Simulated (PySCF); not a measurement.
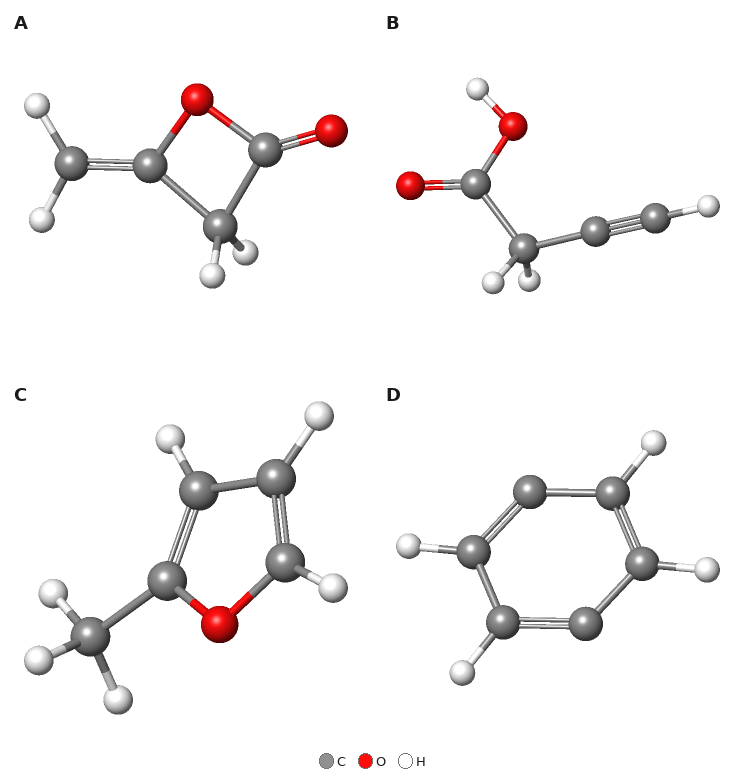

(Drawn from a calculation with PySCF.)

Question: Which panel belongs to which SMILES?
(1) Cc1ccco1
(2) C=C1CC(=O)O1
(3) [c]1cc[c]cc1
(4) C#CCC(=O)O

Answer: A is (2), B is (4), C is (1), D is (3).

Timing: 4 timed runs behind this (inputs of 10 to 12 atoms) needed 16 to 99 s of wall time each, on one thread (processor not recorded).
